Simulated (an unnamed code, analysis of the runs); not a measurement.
# Scatterers in a linear W chain, part 3 of 4

Wanted: T(E), conductance and thermopower of the chain with each of a few defects.

unnamed code; DFT PBE, plane waves, PAW; relaxation of a chain's period (the session's first sound run).

So far, conductance of the lead as this run defines it (G₀): step 3 (the perfect wire) 6.00.

**5. The open system, defect two W replaced by Ag, 3 periods apart**

This step: DFT PBE, plane waves, PAW; transmission of a junction in a chain (unnamed code).

The cell is now read as a scatterer between two semi-infinite leads, named by two sites one period apart. The scattering states in its self-consistent potential are matched to the leads' states at each energy. One point across is taken, as for a wire in vacuum.

input.yaml

```yaml
crystal:
  lattice:
    - [7.5, 0.0, 0.0]
    - [0.0, 7.5, 0.0]
    - [0.0, 0.0, 26.9045638429]
  atoms:
    - { symbol: W, position: [0.5, 0.5, -2.0e-10] }
    - { symbol: W, position: [0.5, 0.5, 0.0852289228] }
    - { symbol: W, position: [0.5, 0.5, 0.1704578453] }
    - { symbol: W, position: [0.5, 0.5, 0.2556867678] }
    - { symbol: W, position: [0.5, 0.5, 0.3299487579] }
    - { symbol: Ag, position: [0.5, 0.5, 0.4170701207] }
    - { symbol: W, position: [0.5, 0.5, 0.5045787001] }
    - { symbol: W, position: [0.5, 0.5, 0.5769728305] }
    - { symbol: Ag, position: [0.5, 0.5, 0.6647710773] }
    - { symbol: W, position: [0.5, 0.5, 0.7443132323] }
    - { symbol: W, position: [0.5, 0.5, 0.8295421547] }
    - { symbol: W, position: [0.5, 0.5, 0.9147710772] }
kpoints:
  mp_grid: { grid: [1, 1, 5] }
scf:
  occupations: { method: fermi_dirac, width: 0.05 }
hamiltonian:
  xc: pbe
output:
  transmission:
    e_range: [-2, 2]
    de: 0.035
    kmesh: [1, 1]
    reduced_basis: true
    leads: [[11, 0]]
  dos: { projected: true, e_range: [-4, 3] }
  write_potential: true
  write_density: true
  volumetric_format: npy
  elf: true
```

Run with:

```sh
dft run input.yaml --threads 4 --pin off --max-ram 8192MiB --backend cpu --events-out ev --progress --plain --runs-dir out
```

Numbers of over 12 decimals in the logs are rounded to 6 here.

The log of the run:

```text
[...]
Crystal: 12 atoms, lattice volume = 1513.382 Å³
Basis set: ecut = 420 eV, 29593 PW (Γ)
Bands: 107, of which v1, the nominal top of the filled ones, is band 89 counted from 1 (88 counted from 0)
Symmetry: 8 space group operations
[...]
k-points: 3 of 5 (time reversal used)
[...]
SCF iter   1: F=—  HF=-118966.288999 eV  |F-HF|=—  |Δ(HF+E_count)|=         —  Δρ=1.36e-2  dr2=1.64e1  ethr=1.77e-3  ⟨swp⟩=6.0  Hψ=1200  notcnv=0
[...]
SCF iter  16: F=-118965.930317 eV  HF=-118965.930317 eV  |F-HF|=5.87e-8  |Δ(HF+E_count)|=   5.41e-9  Δρ=1.19e-6  dr2=7.53e-8  ethr=5.62e-11  ⟨swp⟩=7.7  Hψ=710  notcnv=0
SCF 1 converged in 16 iterations: F = -118965.930317 eV  dr2 = 7.53e-8
[...]
transmission: 34 of 204 steps passed
transmission: 68 of 204 steps passed
[...]
transmission: 204 of 204 steps passed
WARN: The output density's exchange-correlation potential varies sharply where the density is thin. Do not read a vacuum level from v_tot or v_xc, or from such a field of the output density. On a cell that repeats whose density bears no net charge and no dipole along the vacuum's axis use v_es (v_loc + v_h of the components); under efield.dipole_correction with no amplitude use v_es + v_field, which holds any externa [...]
SCF converged after 16 iterations
Free energy (F): -118965.930317 eV
[...]
Internal energy: -118965.612164 eV  (E = F + TS)
E sigma→0 (E₀):  -118965.771240 eV
Entropy (-TS):   -0.318153 eV (-26.513 meV/atom)
Fermi energy:    -1.173711 eV
[...]
--- Band table (eV) ---
  k-point 0: bands = [... 85 lower, -1.3480, -1.3226, -1.1362, -1.1183, -1.1183, -1.1155, -1.0426, -0.6668, ... 14 higher]
  k-point 1: bands = [... 85 lower, -1.3486, -1.3233, -1.1891, -1.1486, -1.1486, -1.1359, -1.1151, -0.7084, ... 14 higher]
  k-point 2: bands = [... 85 lower, -1.3749, -1.3495, -1.3243, -1.1963, -1.1963, -1.1355, -1.1145, -0.7084, ... 14 higher]
--- Transmission ---
  basis      : 497 plane waves across, 34 finite elements along
  points     : 1, standing for a mesh of 1 x 1
[...]
crystal 0  : W1, at the sites [11, 0], period 2.2930 Å, over 16.05 Å; its Hamiltonian steps by up to 48.2 meV: too much for a lead, lay more layers or, if its atoms are ordered, name the step of that order
[...]
filled         : 42.2 meV over the level at which it is neutral
    channels       : 6.000000e0 a spin
[...]
junction   : crystal 0 to crystal 0, 0.45 to 25.06 Å
    transmission   : 9.586685e-1 a spin
    error estimate : 7.344552e-5 a spin from the reduction of the transverse basis, at the most 6.824623e-4 at 1.885000 eV
    conductance    : 1.3185e14 S/m² at 300 K (1.3181e14 on every other energy)
    error estimate : 0.0 % from the energy spacing and 0.0 % from band edges of the leads and from resonances (wavevectors taken as independent; lower de), 0.0 % from the reduction of the transverse basis, 2.5 % from the steps of its leads' Hamiltonians or their offsets (lay more layers), 1.1 % from the distance to neutral
    resistance     : 6.3744e-3 Ω µm² beyond half of each lead's own
```

It took 61 s on 4 threads of Arm Neoverse V1, shared host; peak memory 2.4 GiB.

Numbers from this step:

| Quantity | Value |
| --- | --- |
| energy at zero smearing | -118965.7712 eV |
| transmission at the energy nearest the Fermi level, one spin | 0.9587 |
| step of the lead's Hamiltonian | 48.2 meV |
| conductance of the junction | 0.9572 G₀ |

Transmission, one spin against energy, zero at the Fermi level:

```csv
energy (eV),"transmission, one spin"
-2.000,1.15
-1.790,1.13
-1.685,1.62
-1.615,1.31
-1.405,1.04
-1.195,1.02
-0.985,1.02
-0.810,1.02
-0.600,1.03
-0.390,1.02
-0.215,0.999
-0.005,0.959
0.205,0.899
0.415,0.823
0.590,0.753
0.800,0.672
1.010,0.619
1.185,0.633
1.395,0.838
1.605,1.46
1.815,1.89
1.955,2.00
```

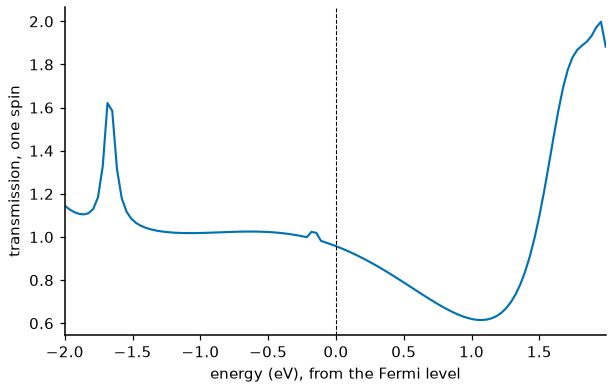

Transmission, one spin against energy.

Table of open channels of the lead, one spin by energy, zero at the Fermi level:

```csv
energy (eV),"open channels of the lead, one spin"
-2.000,4
-1.510,4
-0.985,4
-0.495,6
-0.005,6
0.485,6
1.010,6
1.500,6
```

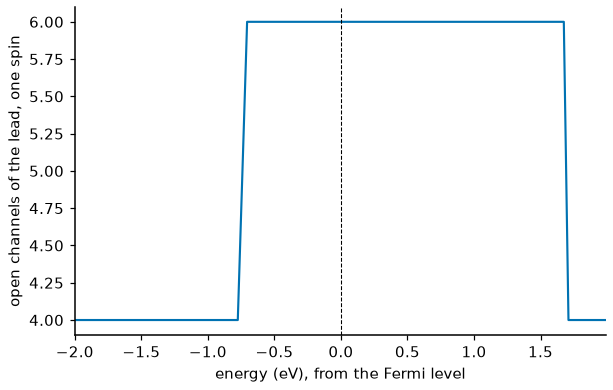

Open channels of the lead, one spin against energy.

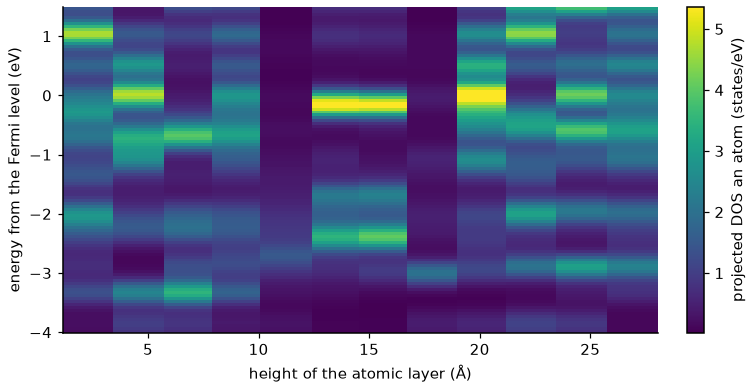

Projected DOS an atom over height of the atomic layer and energy from the Fermi level. Layers: W W W W Ag W W Ag W W W W (hydrogen named only where alone); broadened by a Gaussian of 0.15 eV, since few k-points sample the long cell.

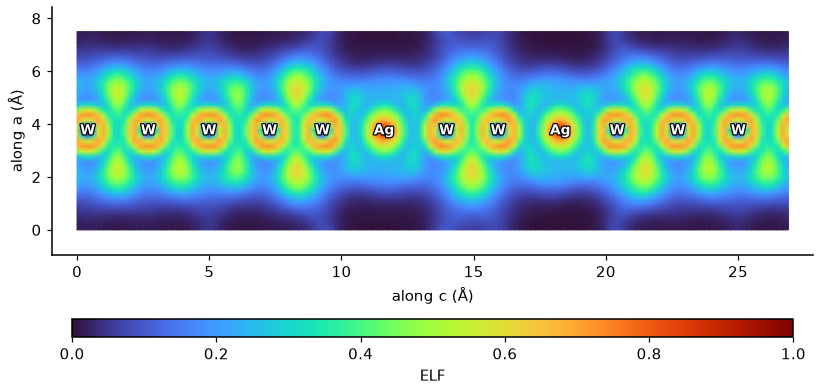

ELF in the ca plane at fractional y = 0.500, with atoms of W and Ag within 0.2 Å of it. It is the smooth field of the valence electrons, not physical close to the nuclei.

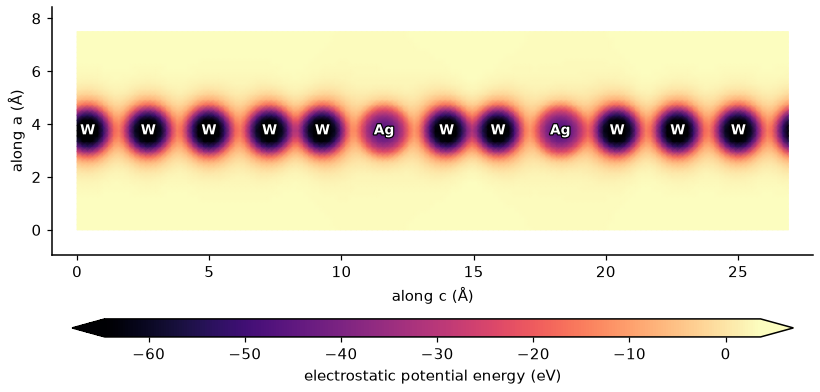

Electrostatic potential energy in the ca plane at fractional y = 0.500, with atoms of W and Ag within 0.2 Å of it. With pseudopotentials it is smooth inside the atoms' cores, unlike the true potential.

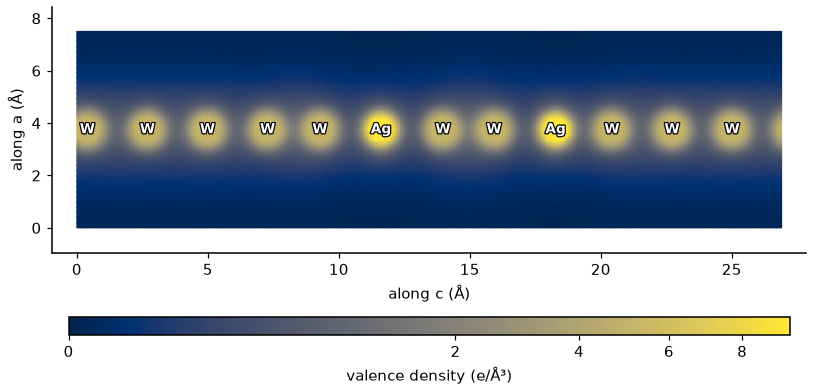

Valence density in the ca plane at fractional y = 0.500, with atoms of W and Ag within 0.2 Å of it. It is the smooth field of the valence electrons, not physical close to the nuclei. The colour scale is stretched toward low values.

By hand: the program gives 1.3185 × 10^14 S/m² over the cell's cross-section of 56.25 Å² = 5.625 × 10^-19 m², so one cell conducts 7.417 × 10^-5 S. Divided by G0 = 2e²/h = 7.748 × 10^-5 S this is 0.957 G0, a resistance of 13.5 kΩ.

The conductance is 0.957 G₀, with 6 channels a spin open in the lead. The lead's Hamiltonian steps by 48.2 meV, which the program calls too much for a lead.

**6. Conductance and thermopower from T(E)**

This step: Landauer integrals over the computed T(E), interpolated linearly between its energies (analysis of the runs above).

Conductance and thermopower are moments of T(E) over the thermal window; sliding the window along E stands for a gate that leaves T(E) rigid.

This step gave:

```yaml
conductance_at_300_k_interpolated_from_t_e: 0.9572 G₀
thermopower_at_300_k: 1.958 μV/K
lorenz_number_over_l0: 0.9997
```

T(E) held rigid; rough near sharp steps of T(E). The conductance at 300 K by shift of the leads' level:

```csv
shift of the leads' level (eV),conductance at 300 K (G₀)
-1.50,1.09
-1.25,1.02
-1.00,1.02
-0.75,1.02
-0.50,1.02
-0.25,1.01
0.00,0.957
0.25,0.884
0.50,0.789
0.75,0.690
1.00,0.622
1.25,0.673
1.50,1.11
```

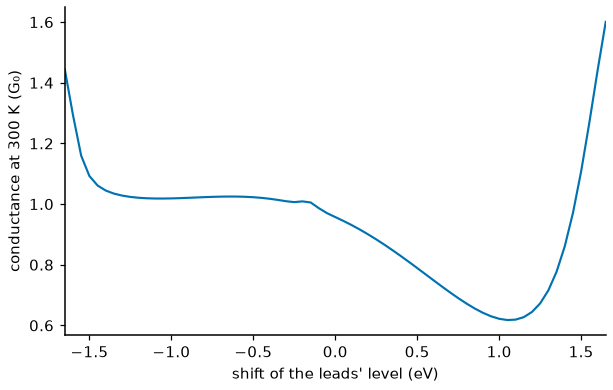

Conductance at 300 K, plotted against shift of the leads' level.

T(E) held rigid; rough near sharp steps of T(E). Thermopower at 300 K against shift of the leads' level:

```csv
shift of the leads' level (eV),thermopower at 300 K (μV/K)
-1.6,16.5
-1.4,1.90
-1.2,0.322
-1.0,-0.0890
-0.8,-0.150
-0.6,0.0602
-0.4,0.485
-0.2,-0.0991
0.0,1.96
0.2,2.64
0.4,3.41
0.6,3.95
0.8,3.70
1.0,1.46
1.2,-5.17
1.4,-16.5
1.6,-16.9
```

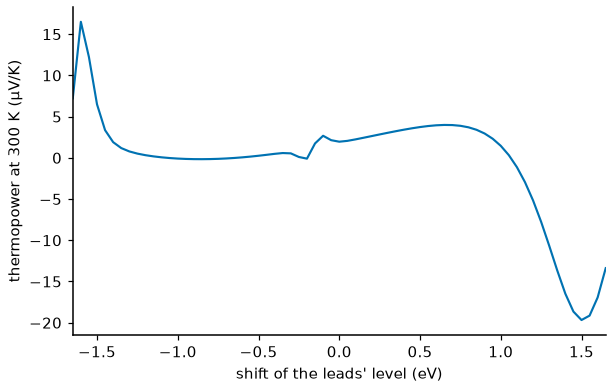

Thermopower at 300 K against shift of the leads' level.

The two levels move by half the bias each and T(E) is held rigid. The current from the zero-bias T(E) by bias:

```csv
bias (V),current from the zero-bias T(E) (μA)
0.000,0
0.100,7.42
0.200,14.8
0.300,22.3
0.400,29.7
0.500,37.1
0.600,44.4
0.700,51.6
0.800,58.8
0.900,65.9
1.000,72.9
1.100,79.9
1.200,86.8
1.300,93.7
1.400,100
1.500,107
1.600,114
1.700,120
1.800,127
1.900,133
2.000,139
```

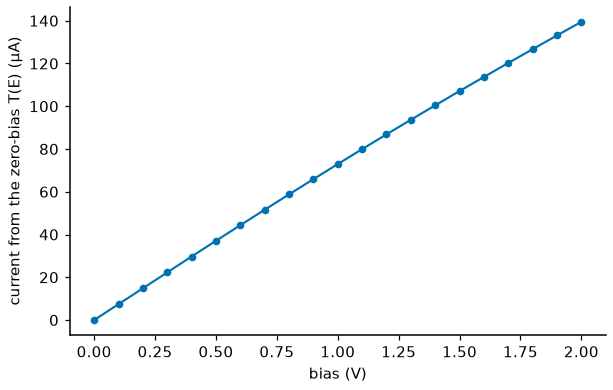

Current from the zero-bias T(E), plotted against bias.

By hand, Mott's formula: S = −(π²k²T/3e) d ln T/dE, and π²k²T/3e = 7.33 μV/K × eV at 300 K. The computed T is 0.974 at -0.075 eV and 0.941 at +0.065 eV, so d ln T/dE ≈ -0.250 per eV and S ≈ 1.83 μV/K, against 1.96 from the integrals.

The thermopower is 1.96 μV/K. The Lorenz ratio is 1.00, where the Wiedemann-Franz law gives 1. Moving the level by up to 0.1 eV either way gives 2.0 to 2.7 μV/K.

**7. Transmission, defect one atom moved sideways, not relaxed**

This step: DFT PBE, plane waves, PAW; transmission of a junction in a chain (unnamed code).

System of this step: linear W chain, one atom moved sideways, not relaxed. The cell holds 12 atoms: 12 W. Its edges and angles: a = 7.500 Å, b = 7.500 Å, c = 27.517 Å, α = 90.0°, β = 90.0°, γ = 90.0°. Regions: held atoms, 8 atoms (8 W); free atoms, 4 atoms (4 W). Vacuum lies along a and b. The structure's axis is c.

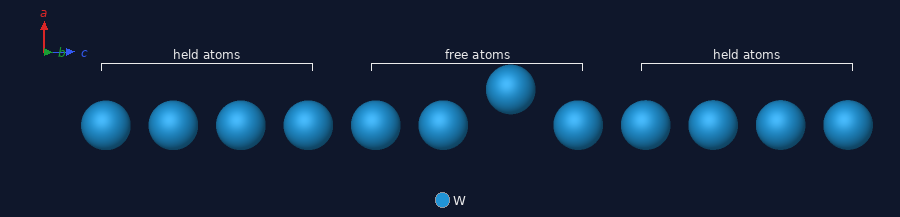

The cell of this step (tungsten blue).

The transmission is computed for this geometry in the same way.

input.yaml

```yaml
crystal:
  lattice:
    - [7.5, 0.0, 0.0]
    - [0.0, 7.5, 0.0]
    - [0.0, 0.0, 27.5165638429]
  atoms:
    - { symbol: W, position: [0.5, 0.5, 0.0] }
    - { symbol: W, position: [0.5, 0.5, 0.083333333] }
    - { symbol: W, position: [0.5, 0.5, 0.166666667] }
    - { symbol: W, position: [0.5, 0.5, 0.25] }
    - { symbol: W, position: [0.5, 0.5, 0.333333333] }
    - { symbol: W, position: [0.5, 0.5, 0.416666667] }
    - { symbol: W, position: [0.66, 0.5, 0.5] }
    - { symbol: W, position: [0.5, 0.5, 0.583333333] }
    - { symbol: W, position: [0.5, 0.5, 0.666666667] }
    - { symbol: W, position: [0.5, 0.5, 0.75] }
    - { symbol: W, position: [0.5, 0.5, 0.833333333] }
    - { symbol: W, position: [0.5, 0.5, 0.916666667] }
kpoints:
  mp_grid: { grid: [1, 1, 5] }
scf:
  occupations: { method: fermi_dirac, width: 0.05 }
hamiltonian:
  xc: pbe
output:
  transmission:
    e_range: [-2, 2]
    de: 0.035
    kmesh: [1, 1]
    reduced_basis: true
    leads: [[11, 0]]
  dos: { projected: true, e_range: [-4, 3] }
  write_potential: true
  write_density: true
  volumetric_format: npy
```

The log of the run:

```text
[...]
Crystal: 12 atoms, lattice volume = 1547.807 Å³
Basis set: ecut = 420 eV, 30307 PW (Γ)
Bands: 101, of which v1, the nominal top of the filled ones, is band 84 counted from 1 (83 counted from 0)
Symmetry: 4 space group operations
[...]
k-points: 3 of 5
[...]
SCF iter   1: F=—  HF=-124549.184238 eV  |F-HF|=—  |Δ(HF+E_count)|=         —  Δρ=7.36e-3  dr2=7.51e0  ethr=1.77e-3  ⟨swp⟩=7.0  Hψ=1183  notcnv=0
[...]
SCF iter   9: F=-124549.431525 eV  HF=-124549.431525 eV  |F-HF|=2.31e-8  |Δ(HF+E_count)|=   1.16e-7  Δρ=1.17e-6  dr2=5.68e-8  ethr=5.95e-11  ⟨swp⟩=7.3  Hψ=867  notcnv=0
SCF 1 converged in 9 iterations: F = -124549.431525 eV  dr2 = 5.68e-8
[...]
transmission: 35 of 210 steps passed
transmission: 70 of 210 steps passed
[...]
transmission: 210 of 210 steps passed
[...]
SCF converged after 9 iterations
Free energy (F): -124549.431525 eV
[...]
Internal energy: -124549.218887 eV  (E = F + TS)
E sigma→0 (E₀):  -124549.325206 eV
Entropy (-TS):   -0.212638 eV (-17.720 meV/atom)
Fermi energy:    -1.210505 eV
[...]
--- Band table (eV) ---
  k-point 0: bands = [... 80 lower, -1.3793, -1.3580, -1.2694, -1.1753, -1.0565, -1.0335, -0.9655, -0.9459, ... 13 higher]
  k-point 1: bands = [... 80 lower, -1.4503, -1.3266, -1.3148, -1.1835, -1.1823, -1.0959, -1.0591, -0.9691, ... 13 higher]
  k-point 2: bands = [... 80 lower, -1.4548, -1.3927, -1.3904, -1.3237, -1.2627, -1.1391, -0.9644, -0.9216, ... 13 higher]
--- Transmission ---
  basis      : 497 plane waves across, 35 finite elements along
  points     : 1, standing for a mesh of 1 x 1
[...]
filled         : 5.6 meV over the level at which it is neutral
    channels       : 6.000000e0 a spin
[...]
junction   : crystal 0 to crystal 0, 0.45 to 25.67 Å
    transmission   : 4.361339e0 a spin
[...]
conductance    : 5.9671e14 S/m² at 300 K (6.0384e14 on every other energy)
[...]
resistance     : 4.6366e-4 Ω µm² beyond half of each lead's own
```

Wall time 50 s (4 threads); peak memory 2.2 GiB; 3.1 min of CPU time.

Numbers from this step:

```
energy at zero smearing                                      : -124549.3252 eV
transmission at the energy nearest the Fermi level, one spin : 4.361
step of the lead's Hamiltonian                               : 37.4 meV
conductance of the junction                                  : 4.332 G₀
```

Transmission, one spin against energy, zero at the Fermi level:

```csv
energy (eV),"transmission, one spin"
-2.000,1.22
-1.790,1.37
-1.615,1.55
-1.405,1.85
-1.195,2.31
-0.985,2.94
-0.810,3.23
-0.600,3.51
-0.390,3.80
-0.215,4.14
-0.005,4.36
0.205,4.21
0.415,3.84
0.590,3.55
0.800,3.22
1.010,2.97
1.185,2.85
1.395,2.71
1.605,2.49
1.815,1.45
```

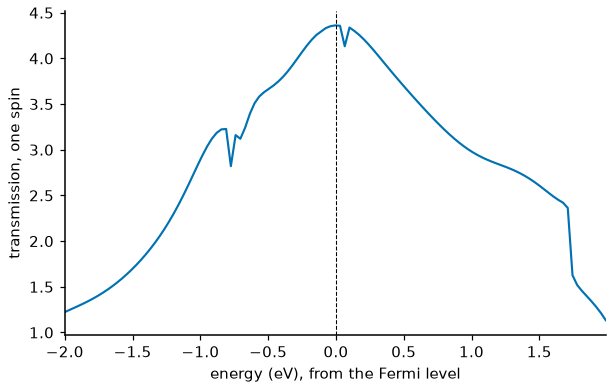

Transmission, one spin, plotted against energy.

Open channels of the lead, one spin against energy, zero at the Fermi level:

```csv
energy (eV),"open channels of the lead, one spin"
-2.000,4
-1.790,4
-1.615,4
-1.405,4
-1.195,4
-0.985,4
-0.810,4
-0.600,6
-0.390,6
-0.215,6
-0.005,6
0.205,6
0.415,6
0.590,6
0.800,6
1.010,6
1.185,6
1.395,6
1.605,6
1.815,4
```

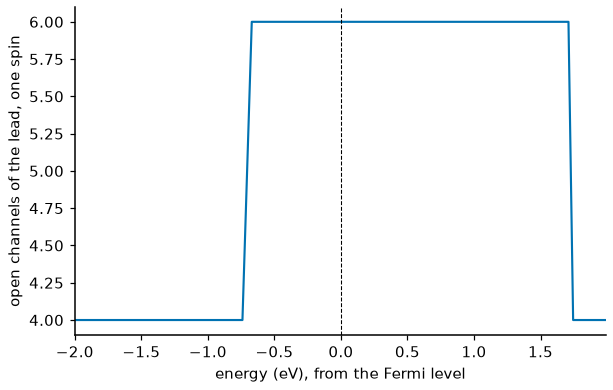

Open channels of the lead, one spin against energy.

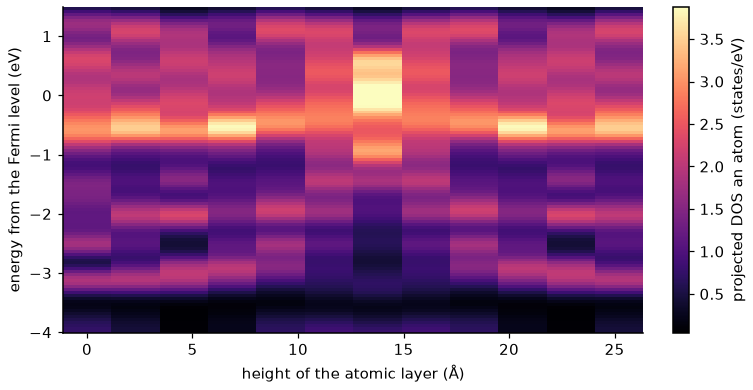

Projected DOS an atom over height of the atomic layer and energy from the Fermi level. Layers: W W W W W W W W W W W W (hydrogen named only where alone); broadened by a Gaussian of 0.15 eV, since few k-points sample the long cell.

The conductance is 4.33 G₀, with 6 channels a spin open in the lead. The lead's Hamiltonian steps by 37.4 meV, which the program calls too much for a lead. The largest term of the program's error estimate is 7 %.

(Continued in part 4 of 4.)

[Logs are printed without paths, hosts, clocks, repeated set-up lines and the standing remarks that a program may print on its own settings, such as how far it seeks lower states.]

[Hosts, paths, dates, database ids (printed as entryN), source tags and the programs' standing remarks are cut or masked in the printed files.]
